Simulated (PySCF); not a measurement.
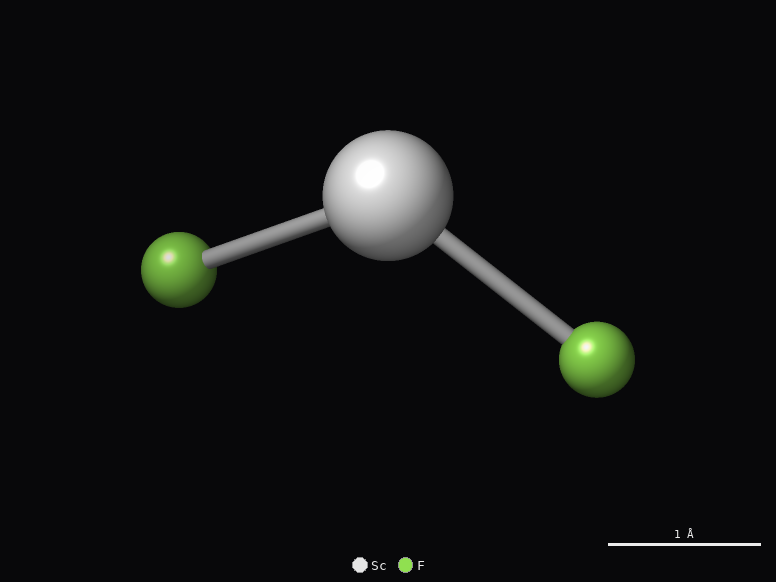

Every bond is drawn as one stick, whatever its order.

Charge +1, singlet. The geometry was computed by an optimisation with PBE0/def2-TZVP.

Describe the molecule.

It has 3 atoms: 1 scandium and 2 fluorine (ScF₂⁺). The point group is C2v. Coordination: 1 Sc bent.

More results for the same structure follow; atom numbers are the same in all pictures, views and colours differ.

## Charges

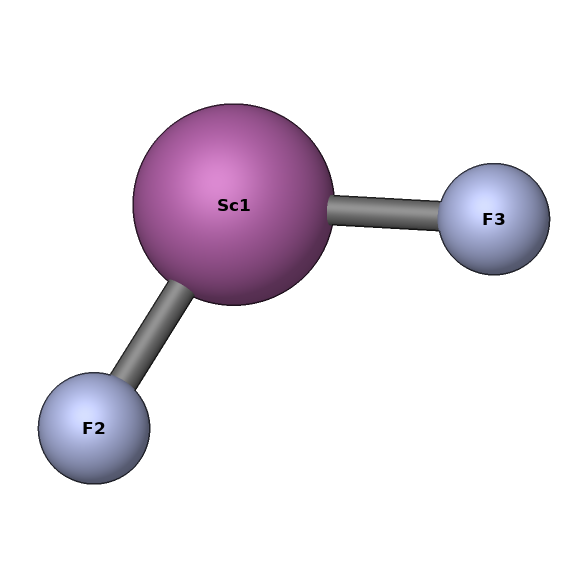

The questions are on Mulliken charges. Properties computed with RKS-based PBE0, Sc def2-TZVP, F def2-TZVP; non-relativistic; density fitting (PySCF 2.14.0).

List the Mulliken charges.

```json
{"atom": "Sc1", "value (e)": "1.68"}
{"atom": "F2", "value (e)": "−0.34"}
{"atom": "F3", "value (e)": "−0.34"}
```

## Electronic properties

Method: RKS-based PBE0, Sc def2-TZVP, F def2-TZVP; non-relativistic; density fitting (PySCF 2.14.0).

Give the mean static polarisability at this level.

Answer. 16.9 bohr³.

Give the HOMO energy (Kohn–Sham orbital) at this level.

Answer. −17.45 eV.

Give the harmonic zero-point energy at this level.

Answer. 10.8 kJ/mol.

Estimate the HOMO–LUMO gap.

Answer. 8.49 eV.

## Thermal motion

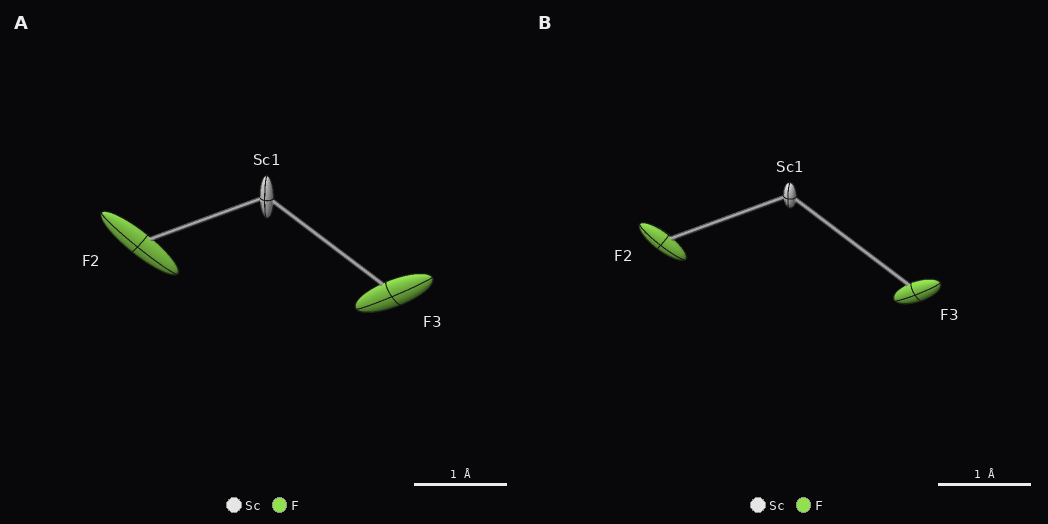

Displacement ellipsoids at the 50 % level, scaled by 3, from the internal vibrations of the free molecule (harmonic, no overall translation or rotation; no half-axis is drawn under 0.075 Å). Vibrations computed with RKS-based PBE0, Sc def2-TZVP, F def2-TZVP; non-relativistic; density fitting (PySCF 2.14.0). One panel is for 298 K, the other for 900 K.

Which panel is for 900 K?

Answer. A.

How much does the mean-square displacement of F2 grow, and why?

Answer. U_eq goes from 0.0018 to 0.0049 Å², a factor of 2.7. Modes below kT (626 cm⁻¹ at 900 K) grow about in proportion to T, and the lowest lies at 179 cm⁻¹; the mean-square amplitude of a mode is its zero-point value times coth(ħω/2kT), which comes close to 1 only above about 3kT.

Mulliken values depend strongly on the basis set and can even reverse the polarity of a bond. The search tried a few shapes and spins; others may lie lower.

Timing: the PySCF run behind this (3 atoms in its input) took 48 s (wall time) on 2 threads (processor not recorded).
